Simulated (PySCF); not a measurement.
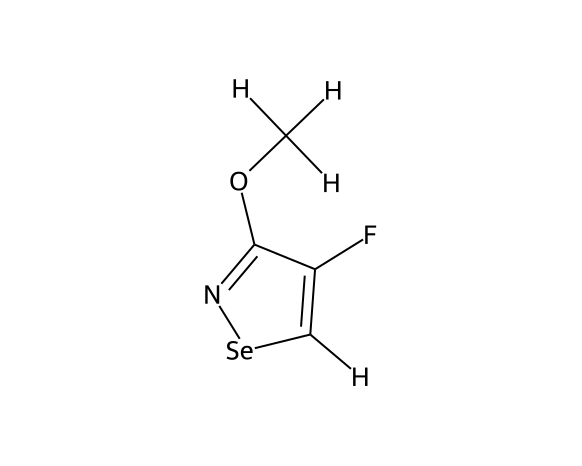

A structural formula.

> Write the SMILES.

COc1n[se]cc1F

> Give the formula, hydrogens included.

C4H4FNOSe.

More results for the same structure follow; atom numbers are the same in all pictures, views and colours differ. Computed geometry: PBE0-D3(BJ)/def2-SVP optimisation. No frequency run is at hand to confirm it as a minimum.

**Geometry**

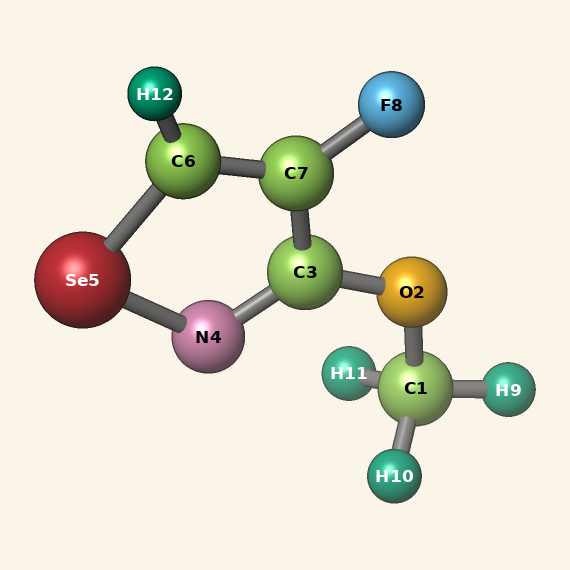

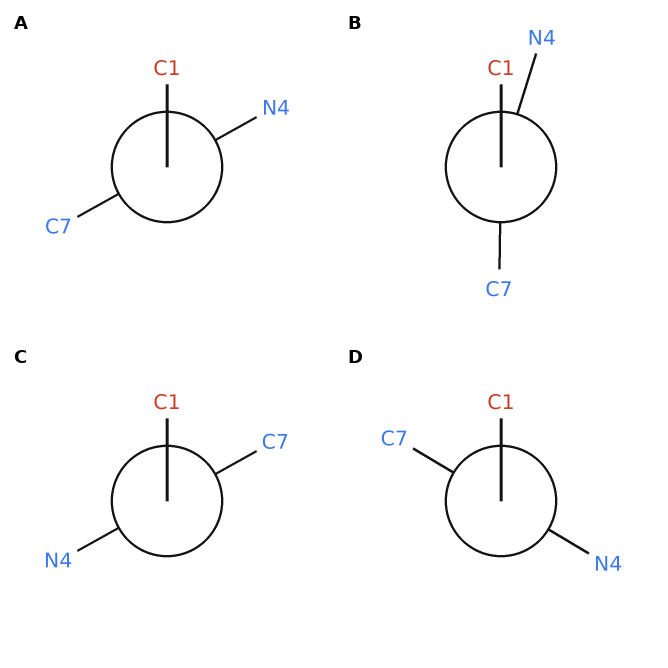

Atoms fade into the background with distance from the viewer. Bonds that would overlap in a projection are set slightly apart. No frequency run is at hand to confirm it as a minimum.

> Which Newman projection shows the view along O2–C3, with O2 in front?

B. The torsion angle C1–O2–C3–N4 is 1°, synperiplanar (eclipsed).

**Electronic properties**

No frequency run is at hand to confirm it as a minimum. Level of theory: CAM-B3LYP/def2-SVPD in tetrahydrofuran (IEF-PCM) (PySCF 2.14.0). Excitations: vertical, linear response.

Predict the main results.

- dipole moment: 1.14 D
- HOMO energy (Kohn–Sham orbital): −7.94 eV
- LUMO energy (Kohn–Sham orbital): 0.04 eV
- HOMO–LUMO gap: 7.98 eV
- mean static polarisability: 106.4 bohr³
- lowest vertical singlet excitation: 4.63 eV
- its oscillator strength: 0.000
- brightest of the 6 lowest singlets: 4.96 eV
- its oscillator strength: 0.22

**NMR shielding**

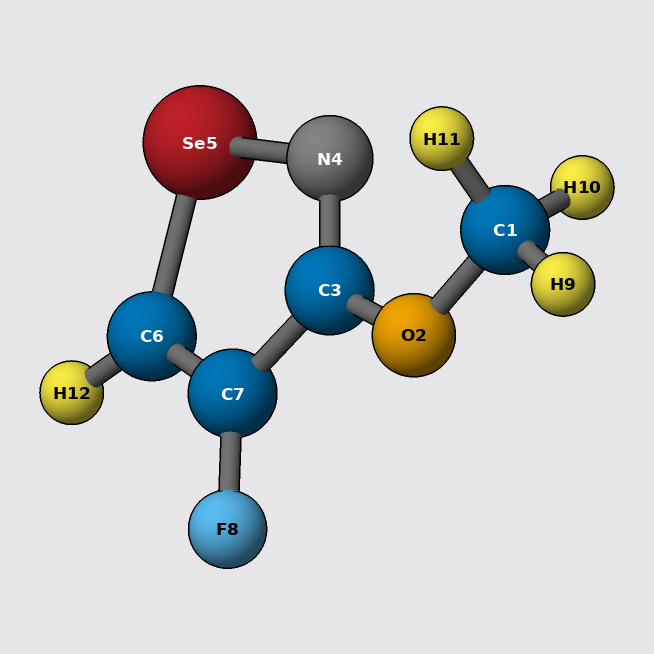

No frequency run is at hand to confirm it as a minimum. Method: GIAO PBE0/pcSseg-1 NMR shielding, non-relativistic, IEF-PCM tetrahydrofuran (PySCF 2.14.0). Principal shieldings σ11 ≤ σ22 ≤ σ33, span Ω = σ33 − σ11, skew κ = 3(σiso − σ22)/Ω.

> Which C atom has the most anisotropic shielding?

C6, with a span of 180 ppm.

Give the shielding tensors of the C atoms.

```tsv
atom	σ11	σ22	σ33	σiso	Ω	κ
C1	100.5	109.6	175.9	128.7	75.5	0.76
C3	−58.1	42.9	78.2	21.0	136.3	−0.48
C6	−31.9	15.7	148.0	43.9	179.9	0.47
C7	−31.7	67.5	72.8	36.2	104.5	−0.90
```

Shieldings and span in ppm.

**Bond orders**

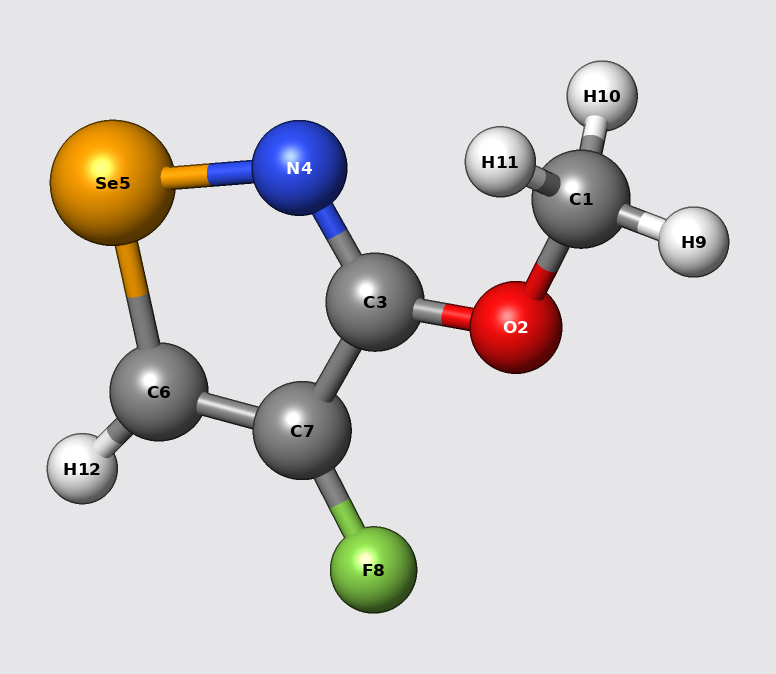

Every bond is drawn as one stick. No frequency run is at hand to confirm it as a minimum. Computed with PBE0/pcSseg-1 in tetrahydrofuran (IEF-PCM) (PySCF 2.14.0).

List the Mayer bond orders of C1–O2, C1–H9, C1–H10, C1–H11, O2–C3, C3–N4, C3–C7, N4–Se5, Se5–C6, C6–C7, C6–H12, C7–F8. Atoms whose distances differ by more than 0.02 Å in this geometry are listed apart.

```tsv
bond	Mayer order	length (Å)
C1–O2	0.87	1.413
C1–H9	0.96	1.096
C1–H10	0.96	1.101
C1–H11	0.96	1.101
O2–C3	1.07	1.329
C3–N4	1.56	1.298
C3–C7	1.09	1.447
N4–Se5	1.08	1.814
Se5–C6	1.15	1.857
C6–C7	1.60	1.356
C6–H12	0.93	1.089
C7–F8	0.98	1.322
```

Wall time of the runs with 12 atoms in the input: PBE0/pcSseg-1 NMR shielding, 33 s; TDDFT CAM-B3LYP/def2-SVPD, 63 s; PBE0-D3(BJ)/def2-SVP geometry optimisation, 3.7 min. They ran on one thread of Intel Xeon Platinum 8488C. This isn't a like-for-like benchmark. The hosts were shared, so the times are rough.
